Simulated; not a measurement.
**Molecular dynamics of Si₁₆N (part 1 of 3)**

System: Si₁₆N (defect cell, 17 atoms in the cell).
Method: DFT PBEsol, scalar-relativistic, plane waves, PAW, PAW set soft_1, spin-polarised.

One setting was made poor on purpose. It belongs to a series of runs on one base structure; here: dynamics from the last frame of the run before. Figures and captions count atoms from 1; the log counts them from 0 in places.

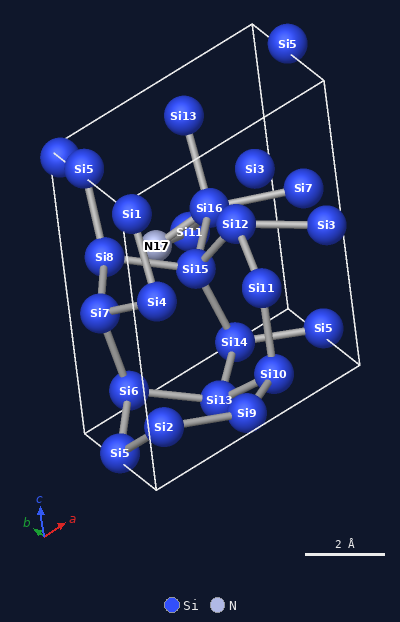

The starting structure (ball-and-stick view of the cell of the calculation, seen slightly off an axis; atoms are numbered from 1 in the order of the input). An atom can appear more than once, as a periodic image. Near neighbours in the periodic cell (some may lie outside the picture): Si has 4 Si at 2.19 to 2.58 Å; Si has 1 N at 1.80 to 1.83 Å and 3 Si at 2.29 to 2.43 Å; Si has 1 N at 1.84 Å and 4 Si at 2.43 to 2.47 Å; N has 3 Si at 1.80 to 1.84 Å.

### Summary

- outcome: finished
- mean temperature over the second half: 1702 K
- trajectory: 90 steps, 540 fs
- ensemble: nvt_langevin
- temperature in the input: 1680.0 K
- time step: 6 fs
- electrons treated: 69
- potential energy (free energy of the electrons) (last step): −10312.5789 eV
- Fermi energy (last step): 6.633 eV
- net moment of the cell (last step): 0.00 μB
- integrated absolute moment (last step): 0.00 μB
- largest force (length of the vector) (last step): 6.508 eV/Å
- hardware: 1 thread of Arm Neoverse V1, 24 GiB of memory available, shared host
- wall time: 31 min
- peak memory: 0.66 GiB

### Notes

The electronic state found may not be the lowest one. The program warns: a screening estimate came out negative during mixing; the PAW datasets were made with another functional; some starting moments were not kept. The time step is long for the lightest atoms at this temperature, so the integration is inaccurate. The k-point mesh is coarse for a cell of this size, so the results may not be converged.

### Input file
```yaml
crystal:
  lattice:
    - [0.0, 5.43, 5.43]
    - [5.43, 0.0, 5.43]
    - [5.43, 5.43, 0.0]
  atoms:
    - { symbol: Si, position: [0.03995251, -0.02461991, -0.0426361] }
    - { symbol: Si, position: [0.09776012, 0.08929996, 0.16110972] }
    - { symbol: Si, position: [-0.07885516, -0.02613392, 0.53124912] }
    - { symbol: Si, position: [0.1277869, 0.05642317, 0.59556825] }
    - { symbol: Si, position: [0.00225433, 0.49768233, 0.02966423] }
    - { symbol: Si, position: [0.11628618, 0.62235998, 0.17504752] }
    - { symbol: Si, position: [-0.03071408, 0.42149177, 0.55074628] }
    - { symbol: Si, position: [0.07296411, 0.59398187, 0.66894647] }
    - { symbol: Si, position: [0.47059011, 0.0432957, 0.05574996] }
    - { symbol: Si, position: [0.65269302, 0.16550462, 0.08886323] }
    - { symbol: Si, position: [0.58983848, -0.02421818, 0.45548467] }
    - { symbol: Si, position: [0.55556288, 0.13106381, 0.66533315] }
    - { symbol: Si, position: [0.49893762, 0.53450714, -0.00926283] }
    - { symbol: Si, position: [0.63649665, 0.65187389, 0.11099827] }
    - { symbol: Si, position: [0.44984825, 0.4837017, 0.48423431] }
    - { symbol: Si, position: [0.58576598, 0.61316614, 0.61296123] }
    - { symbol: "N", position: [0.39583601, 0.87190695, 0.5111993], spin: 1.0 }
magnetization:
  spin_polarized: true
basis:
  ecutwfc: 420.0
kpoints:
  mp_grid: { grid: [2, 2, 2] }
hamiltonian:
  xc: pbesol
  pseudopotentials: { kind: paw, paw: { folder: soft_1 } }
scf:
  occupations: { method: fermi_dirac, width: 0.02 }
  lower_state_search: "off"
  max_iter: 87
md:
  timestep: 6
  n_steps: 90
  ensemble: nvt_langevin
  temperature: 1680.0
  initial_velocities: maxwell_boltzmann
  seed: 878393
  friction: 0.05
```

Launched with:
```bash
dft run input.yaml --threads 1 --pin off --max-ram 3072MiB --backend cpu --events-out ev --progress --plain --runs-dir out
```

### What the program printed
```
Warning: md: disabling space-group detection — thermal motion breaks the input geometry's symmetry, so no spatial operation reduces the k-mesh or symmetrises the density; time reversal is kept, so that k and −k are solved as one point where they differ and the mesh holds both, and exact exchange and, on two spinor components, a DFT+U term hold to it where the run has them: on two components no moment then forms, and a state that bears one, which a typed moment (crystal.atoms[].spin; refused beside efield: under a hybrid functional) reaches, can lie lower, under hf by electronvolts; crystal.symmetry.detect: false (a key that needs symmetry detection or time reversal refuses this as the deck is read) with time_reversal: false beside it drops time reversal too
Warning: [file] the record states the generating functional pbe (its physics header spells it `PBE`), which answers neither for hamiltonian.xc's functional nor for the pbesol family's — results may be inconsistent (PPs are generated against a specific XC)
Warning: [file] the record states the generating functional pbe (its physics header spells it `PBE`), which answers neither for hamiltonian.xc's functional nor for the pbesol family's — results may be inconsistent (PPs are generated against a specific XC)
Engine: dft, aarch64-unknown-linux-gnu
Pseudopotentials: kind: paw
Pseudopotential: Si, paw, valence charge 4, recommended cutoff 420 eV (normal), [file]
Pseudopotential: N, paw, valence charge 5, recommended cutoff 420 eV (normal), [file]
Functional definition: PBEsol
  exchange = pbesol_x
  correlation = pbesol_c
Crystal: 17 atoms, lattice volume = 320.206 Å³
Basis set: ecut = 420 eV, 6231 PW (Γ), exchange–correlation on 108×108×108 points (8 copies of the dense FFT grid, shifted against one another)
Bands: 52, of which v1, the nominal top of the filled ones, is band 35 counted from 1 (34 counted from 0)
Symmetry: 1 space group operations
k-points: 8
Non-local potential: Si, projectors of the file, l = 0: 2, l = 1: 2, l = 2: 1
Non-local potential: N, projectors of the file, l = 0: 2, l = 1: 2, l = 2: 1
PAW form: soft (Blöchl's): semilocal exchange-correlation on the pseudo side does not see the compensation charge
PAW frozen core: Si, regenerated for the run's functional, and the local potential with it (the file was generated under x = pbe(κ = 0.804, μ = 0.2195149727645171), c = pbe(β = 0.06672455060314922))
PAW frozen core: N, regenerated for the run's functional, and the local potential with it (the file was generated under x = pbe(κ = 0.804, μ = 0.2195149727645171), c = pbe(β = 0.06672455060314922))
PAW one-centre angular grid: Si, 110 points (default); XC on 64 Gauss nodes
PAW one-centre angular grid: N, 110 points (default); XC on 64 Gauss nodes
Initial density: superposition of atomic densities (chi_scale 0.1, normalization cell, long waves kept (reshape's long-wave potential 0.27 eV rms))
Starting moments: Σ|m| = 1 μB on 1 of 17 sites
Initial wavefunctions: pseudopotential atomic-orbital guess
Functional: x = pbesol(κ = 0.804, μ = 0.12345679012345678), c = pbesol(β = 0.046)
SCF iter   1: F=—  HF=-10320.128799 eV  |F-HF|=—  |Δ(HF+E_count)|=         —  Δρ=2.58e-2 (↑2.58e-2 ↓2.46e-2)  dr2=8.52e0  dr2_m=2.87e-1  M=0.232 μB ∫|m|=0.432 μB  β_m=0.30  ethr=3.10e-3  ⟨swp⟩=8.9  Hψ=4739  notcnv=0  defer=40
preconditioner: auto → Kerker (q_TF=auto, 2.112 Å⁻¹)  [metal: Δε(μ)=0.029 eV  Ē_g=8.120 eV  σ=0.020 eV  W_gap=0.34  n_scr=58 (ndim 8)  ℏωp=17.2 eV  f_vac=0.000  D(μ)=3.20/eV (n_scr^D=14)]
spin=Collinear: Kerker preconditioning applied to the charge; magnetization (m = ρ↑ − ρ↓) channel mixes plain (no charge-response kernel on spin).
SCF iter   2: F=—  HF=-10319.241942 eV  |F-HF|=—  |Δ(HF+E_count)|=   8.87e-1  Δρ=1.94e-2 (↑1.94e-2 ↓1.91e-2)  dr2=5.03e0  dr2_m=1.79e-1  M=0.208 μB ∫|m|=0.365 μB  β_m=0.30  ethr=3.10e-3  ⟨swp⟩=1.0  Hψ=960  notcnv=0  defer=68
preconditioner: auto → Resta (q_TF=auto, 2.112 Å⁻¹)  ε∞=5.5  [insulator: Δε(μ)=0.054 eV  Ē_g=8.104 eV  σ=0.020 eV  W_gap=0.57  n_scr=58 (ndim 8)  ℏωp=17.2 eV  f_vac=0.000  D(μ)=3.01/eV (n_scr^D=14)  ε∞_Penn≈5.5]
spin=Collinear: Resta preconditioning applied to the charge; magnetization (m = ρ↑ − ρ↓) channel mixes plain (no charge-response kernel on spin).
SCF iter   3: F=—  HF=-10317.924966 eV  |F-HF|=—  |Δ(HF+E_count)|=    1.32e0  Δρ=7.58e-3 (↑6.53e-3 ↓7.58e-3)  dr2=1.37e-1  dr2_m=1.20e-1  M=0.064 μB ∫|m|=0.240 μB  β_m=0.30  ethr=3.10e-3  ⟨swp⟩=3.4  Hψ=1452  notcnv=0  defer=68
SCF iter   4: F=—  HF=-10317.948876 eV  |F-HF|=—  |Δ(HF+E_count)|=   2.39e-2  Δρ=5.42e-3 (↑5.08e-3 ↓5.42e-3)  dr2=5.76e-2  dr2_m=7.08e-2  M=0.096 μB ∫|m|=0.210 μB  β_m=0.30  ethr=1.99e-4  ⟨swp⟩=2.7  Hψ=1084  notcnv=0  defer=150
SCF iter   5: F=—  HF=-10317.967925 eV  |F-HF|=—  |Δ(HF+E_count)|=   1.90e-2  Δρ=3.98e-3 (↑3.98e-3 ↓3.80e-3)  dr2=8.46e-3  dr2_m=4.27e-2  M=0.096 μB ∫|m|=0.184 μB  β_m=0.30  ethr=8.34e-5  ⟨swp⟩=2.8  Hψ=1368  notcnv=0  defer=150
SCF iter   6: F=—  HF=-10317.981523 eV  |F-HF|=—  |Δ(HF+E_count)|=   1.36e-2  Δρ=3.14e-3 (↑2.90e-3 ↓3.14e-3)  dr2=1.12e-3  dr2_m=2.66e-2  M=0.075 μB ∫|m|=0.150 μB  β_m=0.30  ethr=1.23e-5  ⟨swp⟩=2.2  Hψ=1303  notcnv=0  defer=150
SCF iter   7: F=—  HF=-10317.988922 eV  |F-HF|=—  |Δ(HF+E_count)|=   7.40e-3  Δρ=2.37e-3 (↑2.37e-3 ↓2.36e-3)  dr2=2.98e-4  dr2_m=1.64e-2  M=0.067 μB ∫|m|=0.128 μB  β_m=0.30  ethr=1.62e-6  ⟨swp⟩=2.0  Hψ=1240  notcnv=0  defer=150
Mixer restart at iter 7: flushing history
spin-set hold released at iteration 7 (site moments contracting): the magnetisation degrees of freedom join the quasi-Newton model from the next iteration; the mixer history was flushed
SCF iter   8: F=—  HF=-10317.993239 eV  |F-HF|=—  |Δ(HF+E_count)|=   4.32e-3  Δρ=1.87e-3 (↑1.86e-3 ↓1.87e-3)  dr2=1.53e-4  dr2_m=1.01e-2  M=0.059 μB ∫|m|=0.108 μB  β_m=0.59  ethr=4.32e-7  ⟨swp⟩=2.2  Hψ=1245  notcnv=0  defer=150
SCF iter   9: F=—  HF=-10318.000269 eV  |F-HF|=—  |Δ(HF+E_count)|=   7.03e-3  Δρ=2.88e-4 (↑2.88e-4 ↓1.79e-4)  dr2=1.10e-4  dr2_m=1.57e-4  M=0.029 μB ∫|m|=0.039 μB  β_m=0.67  ethr=2.22e-7  ⟨swp⟩=3.5  Hψ=1995  notcnv=0  defer=150
SCF iter  10: F=—  HF=-10318.000404 eV  |F-HF|=—  |Δ(HF+E_count)|=   1.36e-4  Δρ=9.42e-5 (↑5.67e-5 ↓9.42e-5)  dr2=2.36e-5  dr2_m=1.39e-5  M=0.021 μB ∫|m|=0.025 μB  β_m=0.72  ethr=1.59e-7  ⟨swp⟩=2.3  Hψ=1242  notcnv=0  defer=150
SCF iter  11: F=—  HF=-10318.000387 eV  |F-HF|=—  |Δ(HF+E_count)|=   1.73e-5  Δρ=4.20e-5 (↑4.20e-5 ↓3.83e-5)  dr2=3.13e-6  dr2_m=4.19e-6  M=0.016 μB ∫|m|=0.018 μB  β_m=0.86  ethr=3.42e-8  ⟨swp⟩=2.1  Hψ=1304  notcnv=0  defer=150
SCF iter  12: F=—  HF=-10318.000401 eV  |F-HF|=—  |Δ(HF+E_count)|=   1.38e-5  Δρ=2.49e-5 (↑2.49e-5 ↓2.23e-5)  dr2=1.89e-6  dr2_m=1.36e-6  M=0.010 μB ∫|m|=0.012 μB  β_m=0.93  ethr=4.54e-9  ⟨swp⟩=3.2  Hψ=1473  notcnv=0  defer=150
SCF iter  13: F=—  HF=-10318.000406 eV  |F-HF|=—  |Δ(HF+E_count)|=   5.09e-6  Δρ=1.43e-5 (↑1.19e-5 ↓1.43e-5)  dr2=1.93e-7  dr2_m=4.90e-7  M=0.006 μB ∫|m|=0.007 μB  β_m=0.97  ethr=2.73e-9  ⟨swp⟩=2.6  Hψ=1257  notcnv=0  defer=150
iter 14 did not close the SCF: its close was put off for a magnetic moment that had not settled (scf_convergence_deferred on its scf_iter line)
SCF iter  14: F=-10318.000409 eV  HF=-10318.000409 eV  |F-HF|=2.87e-8  |Δ(HF+E_count)|=   2.89e-6  Δρ=2.81e-6 (↑2.68e-6 ↓2.81e-6)  dr2=1.49e-8  dr2_m=2.06e-8  M=0.001 μB ∫|m|=0.002 μB  β_m=0.98  ethr=1.45e-10  ⟨swp⟩=6.0  Hψ=3083  notcnv=0
iter 15 did not close the SCF: its close was put off for a magnetic moment that had not settled (scf_convergence_deferred on its scf_iter line)
SCF iter  15: F=-10318.000409 eV  HF=-10318.000409 eV  |F-HF|=5.40e-10  |Δ(HF+E_count)|=   1.16e-7  Δρ=6.15e-7 (↑6.15e-7 ↓5.76e-7)  dr2=1.62e-9  dr2_m=9.42e-10  M=0.000 μB ∫|m|=0.000 μB  β_m=0.99  ethr=2.16e-11  ⟨swp⟩=2.0  Hψ=3054  notcnv=0
iter 16 did not close the SCF: its close was put off for a magnetic moment that had not settled (scf_convergence_deferred on its scf_iter line)
SCF iter  16: F=-10318.000409 eV  HF=-10318.000409 eV  |F-HF|=1.75e-10  |Δ(HF+E_count)|=   3.49e-9  Δρ=2.33e-7 (↑2.26e-7 ↓2.33e-7)  dr2=1.33e-10  dr2_m=1.46e-10  M=0.000 μB ∫|m|=0.000 μB  β_m=1.00  ethr=2.35e-12  ⟨swp⟩=1.0  Hψ=2141  notcnv=0
SCF iter  17: F=-10318.000409 eV  HF=-10318.000409 eV  |F-HF|=1.82e-11  |Δ(HF+E_count)|=  5.04e-10  Δρ=9.61e-8 (↑9.61e-8 ↓7.68e-8)  dr2=2.54e-11  dr2_m=2.04e-11  M=0.000 μB ∫|m|=0.000 μB  ethr=1.00e-12  ⟨swp⟩=1.0  Hψ=2082  notcnv=0
WARN: the starting moments were not kept: the SCF closed with an absolute magnetisation of 2.8e-5 μB, where they sum to 1 μB in size (1 site). That is at most 0.1 of that sum. Measured as dr2_m measures the in/out step, that magnetisation stands 2.8e-11 eV from none, at or under the dr2_threshold of 1.0e-7 eV: it is no larger than a step whose dr2_m would equal this threshold. The system may hold no moment; this SCF shows only that its start led to no more than that. To try another start: raise the starting moments (crystal.atoms[].spin, magnetization.per_species, magnetization.initial_magnetization, or on a non-collinear deck that types none of these the spinor_matrix: blocks that start its atoms; where the total moment is fixed, keep their sum and leave initial_magnetization as it is; typed ones take the place of any that the run laid by itself, positive ones on a crystal's lanthanoids without a Hubbard term where scf.initial_density.shell_occupations: [] is typed) or, if the notice of its spin-set hold's release reads "site moments contracting" or "site moments show no strong build", lengthen the hold (scf.mixing.spin_hold: { on: { confirm: 4 } }). Each may lead to a state that holds a moment. A second SCF, from the converged charge density, with the starting moments and any scf.initial_density.shell_occupations laid on it anew, would have followed, and was not run: the deck does not ask for one (magnetization.retry_lost_moments is false, the default). To let it run, set magnetization.retry_lost_moments: true and run the deck again, where that key's refused combinations let it; where memory then withholds it, that run's warning says so.
SCF 1 converged in 17 iterations: F = -10318.000409 eV  dr2 = 2.54e-11
  greatest PAW one-centre occupation: 0.804 electrons in one spin orbital (limit 2), on the N atom at site 16 (counted from 0), in its partial waves of l = 0
```
